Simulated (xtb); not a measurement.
# Run report: C₂H₇BClN, calculation of the molecule and its ions

- system: C₂H₇BClN
- method: GFN1-xTB (xtb 6.7.1)

The geometry was optimised with GFN2-xTB.

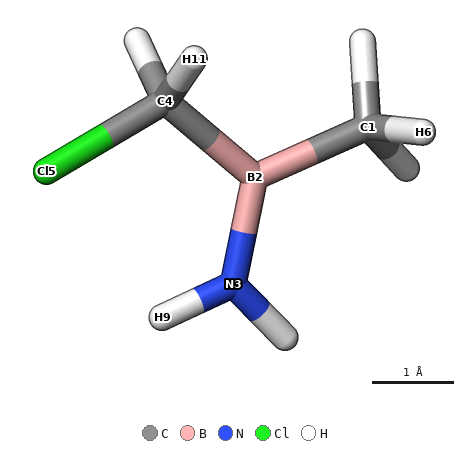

*The input geometry (stick view, seen at a tilt; atoms are numbered from 1 in the order of the input).*

### Input file (geo.gen)
```
12 C
 C B N Cl H
   1  1     -1.50531000      0.05091000      0.39828000
   2  2     -0.02234000     -0.12611000     -0.13645000
   3  3      0.25639000     -0.86964000     -1.26007000
   4  1      1.16959000      0.59440000      0.64570000
   5  4      2.76519000      0.45009000     -0.16209000
   6  5     -1.96592000      0.92316000     -0.06330000
   7  5     -2.13724000     -0.80130000      0.16051000
   8  5     -1.54753000      0.20782000      1.47275000
   9  5      1.19310000     -0.96727000     -1.62029000
  10  5     -0.43317000     -1.35531000     -1.80788000
  11  5      0.99631000      1.66438000      0.76468000
  12  5      1.30781000      0.17366000      1.64206000
```

Launched with:
```bash
xtb --norestart --chrg 0 --vipea --gfn2 -P 1 -- geo.gen > run.log 2> xtb.err
```

### The program's output
```
* xtb version 6.7.1
   ID    Z sym.   atoms
    1    6 C      1, 4
    2    5 B      2
    3    7 N      3
    4   17 Cl     5
    5    1 H      6-12

           -------------------------------------------------
          |                Calculation Setup                |
           -------------------------------------------------

          program call               : xtb --norestart --chrg 0 --vipea --gfn2 -P 1 -- geo.gen
          coordinate file            : geo.gen
          omp threads                :                     1

           -------------------------------------------------
          |                 G F N 1 - x T B                 |
           -------------------------------------------------

      * Hamiltonian:
        H0-scaling (s, p, d)           1.850000    2.250000    2.000000
        zeta-weighting                 0.000000
      * Dispersion:
        s8                             2.400000
        a1                             0.630000
        a2                             5.000000
        s9                             0.000000
      * Repulsion:
        kExp                           1.500000
        rExp                           1.000000
      * Coulomb:
        alpha                          2.000000
        third order                    atomic
        anisotropic                    false
      * Halogen bond correction:
        rad-scale                      1.300000
        damping                        0.440000

          ...................................................
          :                      SETUP                      :
          :.................................................:
          :  # basis functions                  40          :
          :  # atomic orbitals                  39          :
          :  # shells                           25          :
          :  # electrons                        30          :
          :  # halogen bonds                     1          :
          :  max. iterations                   250          :
          :  Hamiltonian                  GFN1-xTB          :
          :  restarted?                      false          :
          :  GBSA solvation                  false          :
          :  PC potential                    false          :
          :  electronic temp.          300.0000000     K    :
          :  accuracy                    1.0000000          :
          :  -> integral cutoff          0.2500000E+02      :
          :  -> integral neglect         0.1000000E-07      :
          :  -> SCF convergence          0.1000000E-05 Eh   :
          :  -> wf. convergence          0.2000000E-04 e    :
          :  Broyden damping             0.4000000          :
          :  net charge                          0          :
          :  unpaired electrons                  0          :
          ...................................................

 iter      E             dE          RMSdq      gap      omega  full diag
   1    -17.0853035 -0.170853E+02  0.759E+00    5.77       0.0  T
   2    -17.1070604 -0.217569E-01  0.459E+00    6.32       1.0  T
   3    -17.1070336  0.268474E-04  0.516E-01    5.73       1.0  T
   4    -17.1091431 -0.210957E-02  0.163E-01    6.11       1.0  T
   5    -17.1092982 -0.155025E-03  0.527E-02    6.08       1.0  T
   6    -17.1093126 -0.144442E-04  0.629E-03    6.06       4.6  T
   7    -17.1093127 -0.737302E-07  0.221E-03    6.06      13.1  T
   8    -17.1093127 -0.333833E-07  0.680E-04    6.06      42.4  T
   9    -17.1093127 -0.306662E-08  0.640E-05    6.06     451.2  T
  10    -17.1093127 -0.260414E-11  0.318E-05    6.06     908.7  T

   *** convergence criteria satisfied after 10 iterations ***

         #    Occupation            Energy/Eh            Energy/eV
      -------------------------------------------------------------
         1        2.0000           -0.8898778             -24.2148
       ...           ...                  ...                  ...
         9        2.0000           -0.5121452             -13.9362
        10        2.0000           -0.5106109             -13.8944
        11        2.0000           -0.4935920             -13.4313
        12        2.0000           -0.4662301             -12.6868
        13        2.0000           -0.4490174             -12.2184
        14        2.0000           -0.4413374             -12.0094
        15        2.0000           -0.4316327             -11.7453 (HOMO)
        16                         -0.2089670              -5.6863 (LUMO)
        17                         -0.1925344              -5.2391
        18                         -0.1268839              -3.4527
        19                         -0.1228767              -3.3436
        20                         -0.0963881              -2.6229
       ...                                ...                  ...
        39                          0.6546189              17.8131
      -------------------------------------------------------------
                  HL-Gap            0.2226658 Eh            6.0590 eV
             Fermi-level           -0.3202998 Eh           -8.7158 eV

 SCC (total)                   0 d,  0 h,  0 min,  0.008 sec
 SCC setup                      ...        0 min,  0.000 sec (  0.890%)
 Dispersion                     ...        0 min,  0.000 sec (  0.415%)
 classical contributions        ...        0 min,  0.000 sec (  0.149%)
 integral evaluation            ...        0 min,  0.002 sec ( 21.982%)
 iterations                     ...        0 min,  0.003 sec ( 34.295%)
 molecular gradient             ...        0 min,  0.003 sec ( 40.290%)
 printout                       ...        0 min,  0.000 sec (  1.819%)

         :::::::::::::::::::::::::::::::::::::::::::::::::::::
         ::                     SUMMARY                     ::
         :::::::::::::::::::::::::::::::::::::::::::::::::::::
         :: total energy             -16.929457134194 Eh    ::
         :: gradient norm              0.023171659812 Eh/a0 ::
         :: HOMO-LUMO gap              6.059044197291 eV    ::
         ::.................................................::
         :: SCC energy               -17.109312708779 Eh    ::
         :: -> electrostatic           0.016145083310 Eh    ::
         :: repulsion energy           0.183897639180 Eh    ::
         :: dispersion energy         -0.004042064595 Eh    ::
         :: halogen bond corr.         0.000000000000 Eh    ::
         :: add. restraining           0.000000000000 Eh    ::
         :: total charge              -0.000000000000 e     ::
         :::::::::::::::::::::::::::::::::::::::::::::::::::::

           -------------------------------------------------
          |        vertical delta SCC IP calculation        |
           -------------------------------------------------

 iter      E             dE          RMSdq      gap      omega  full diag
   1    -16.5608219 -0.165608E+02  0.172E+00    6.06       0.0  T
   2    -16.5516488  0.917309E-02  0.123E+00    6.10       1.0  T
   3    -16.5651016 -0.134528E-01  0.128E+00    5.83       1.0  T
   4    -16.5691292 -0.402762E-02  0.719E-01    5.97       1.0  T
   5    -16.5693644 -0.235134E-03  0.727E-01    5.95       1.0  T
   6    -16.5735656 -0.420121E-02  0.209E-01    6.00       1.0  T
   7    -16.5705195  0.304610E-02  0.460E-01    5.98       1.0  T
   8    -16.5738825 -0.336304E-02  0.943E-02    5.99       1.0  T
   9    -16.5739366 -0.541404E-04  0.658E-02    5.99       1.0  T
  10    -16.5739405 -0.387273E-05  0.630E-02    5.99       1.0  T
  11    -16.5739946 -0.540836E-04  0.153E-02    5.99       1.9  T
  12    -16.5739973 -0.270207E-05  0.737E-03    5.99       3.9  T
  13    -16.5739981 -0.825392E-06  0.176E-04    5.99     164.0  T
  14    -16.5739981  0.570733E-09  0.277E-04    5.99     104.2  T
  15    -16.5739981 -0.109504E-08  0.437E-05    5.99     660.3  T
     SCC iter.                  ...        0 min,  0.003 sec
     gradient                   ...        0 min,  0.003 sec
------------------------------------------------------------------------
empirical IP shift (eV):    4.8455
delta SCC IP (eV):    9.7211
------------------------------------------------------------------------
           -------------------------------------------------
          |        vertical delta SCC EA calculation        |
           -------------------------------------------------

 iter      E             dE          RMSdq      gap      omega  full diag
   1    -17.1409468 -0.171409E+02  0.248E+00    0.23       0.0  T
   2    -17.1642729 -0.233262E-01  0.245E+00    1.01       1.0  T
   3    -17.1944074 -0.301344E-01  0.141E+00    0.20       1.0  T
   4    -17.1650725  0.293349E-01  0.170E+00    0.47       1.0  T
   5    -17.1716494 -0.657691E-02  0.180E+00    0.73       1.0  T
   6    -17.2025810 -0.309316E-01  0.228E-01    0.17       1.0  T
   7    -17.1898041  0.127769E-01  0.101E+00    0.26       1.0  T
   8    -17.1926768 -0.287267E-02  0.859E-01    0.19       1.0  T
   9    -17.1986785 -0.600168E-02  0.552E-01    0.17       1.0  T
  10    -17.2005916 -0.191309E-02  0.404E-01    0.16       1.0  T
  11    -17.2027364 -0.214480E-02  0.647E-02    0.16       1.0  T
  12    -17.2027662 -0.298612E-04  0.420E-02    0.16       1.0  T
  13    -17.2027851 -0.188636E-04  0.193E-02    0.16       1.5  T
  14    -17.2027900 -0.493530E-05  0.617E-04    0.16      46.8  T
  15    -17.2027900  0.191022E-07  0.134E-03    0.16      21.5  T
  16    -17.2027900 -0.223054E-07  0.269E-04    0.16     107.4  T
  17    -17.2027900 -0.971550E-09  0.200E-05    0.16    1442.1  T
  18    -17.2027900 -0.492051E-11  0.383E-06    0.16    7528.3  T
     SCC iter.                  ...        0 min,  0.004 sec
     gradient                   ...        0 min,  0.003 sec
------------------------------------------------------------------------
empirical EA shift (eV):    4.8455
delta SCC EA (eV):   -2.3019
------------------------------------------------------------------------
           -------------------------------------------------
          |                Property Printout                |
           -------------------------------------------------

    * Orbital Energies and Occupations

         #    Occupation            Energy/Eh            Energy/eV
      -------------------------------------------------------------
         1        2.0000           -0.6698802             -18.2284
       ...           ...                  ...                  ...
         4        2.0000           -0.4141198             -11.2688
         5        2.0000           -0.3693947             -10.0517
         6        2.0000           -0.3615696              -9.8388
         7        2.0000           -0.3318976              -9.0314
         8        2.0000           -0.3290869              -8.9549
         9        2.0000           -0.3213477              -8.7443
        10        2.0000           -0.3135555              -8.5323
        11        2.0000           -0.2925224              -7.9599
        12        2.0000           -0.2647449              -7.2041
        13        2.0000           -0.2561660              -6.9706
        14        2.0000           -0.2279691              -6.2034
        15        2.0000           -0.2262223              -6.1558
        16        0.9541            0.0159386               0.4337 (HOMO)
        17        0.0459            0.0217040               0.5906 (LUMO)
        18                          0.0551945               1.5019
        19                          0.0654288               1.7804
        20                          0.1083483               2.9483
        21                          0.1207032               3.2845
        22                          0.1249821               3.4009
        23                          0.1399550               3.8084
        24                          0.1429058               3.8887
        25                          0.1971417               5.3645
        26                          0.1989881               5.4147
        27                          0.2028422               5.5196
       ...                                ...                  ...
        39                          0.8753829              23.8204
      -------------------------------------------------------------
                  HL-Gap            0.0057654 Eh            0.1569 eV
             Fermi-level           -0.0431603 Eh           -1.1745 eV

  Mulliken/CM5 charges         n(s)   n(p)   n(d)
     1     -0.16610 -0.24947   1.019  3.147  0.000
     2      0.01836 -0.15519   0.907  2.074  0.000
     3     -0.49183 -0.88251   1.416  4.076  0.000
     4      0.00093 -0.03562   1.070  2.929  0.000
     5     -0.51613 -0.51921   1.953  5.467  0.097
     6     -0.02294  0.03434   1.023  0.000  0.000
     7     -0.02693  0.03106   1.027  0.000  0.000
     8     -0.03710  0.01959   1.037  0.000  0.000
     9      0.17637  0.37462   0.824  0.000  0.000
    10      0.15196  0.34853   0.848  0.000  0.000
    11     -0.03299  0.02714   1.033  0.000  0.000
    12     -0.05360  0.00673   1.054  0.000  0.000

Wiberg/Mayer (AO) data.
largest (>0.10) Wiberg bond orders for each atom

 ---------------------------------------------------------------------------
     #   Z sym  total        # sym  WBO       # sym  WBO       # sym  WBO
 ---------------------------------------------------------------------------
     1   6      3.941 --     8      0.987     7      0.984     6      0.973
                             2      0.954
     2   5      3.447 --     3      1.146     4      1.096     1      0.954
                             5      0.136
     3   7      3.131 --     2      1.146    10      0.953     9      0.936
     4   6      3.848 --     2      1.096    12      0.995    11      0.981
                             5      0.693
     5  17      0.959 --     4      0.693     2      0.136
     6   1      1.011 --     1      0.973
     7   1      1.024 --     1      0.984
     8   1      1.061 --     1      0.987
     9   1      0.988 --     3      0.936
    10   1      0.984 --     3      0.953
    11   1      1.018 --     4      0.981
    12   1      1.089 --     4      0.995
 ---------------------------------------------------------------------------

Topologies differ in total number of bonds
Writing topology from bond orders to xtbtopo.mol

 dipole moment from electron density (au)
     X       Y       Z
  -2.4581  -0.4842  -0.1850  total (Debye):    6.385

           -------------------------------------------------
          | TOTAL ENERGY              -17.022934449910 Eh   |
          | GRADIENT NORM               0.156238740250 Eh/α |
          | HOMO-LUMO GAP               0.156885702189 eV   |
           -------------------------------------------------

------------------------------------------------------------------------
------------------------------------------------------------------------
 total:
 *  cpu-time:     0 d,  0 h,  0 min,  0.030 sec
 * ratio c/w:     1.000 speedup
 SCF:
 *  cpu-time:     0 d,  0 h,  0 min,  0.025 sec
 * ratio c/w:     1.000 speedup
```

### Standard error
```
normal termination of xtb
```

### Results in brief

- outcome: converged
- electrons treated: 30
- total energy: −16.929457 hartree
- dispersion energy: −0.004042 hartree
- basis functions: 40
- hardware: 1 thread of Arm Neoverse V2, 24 GiB of memory available, shared host
- peak memory: 0.071 GiB
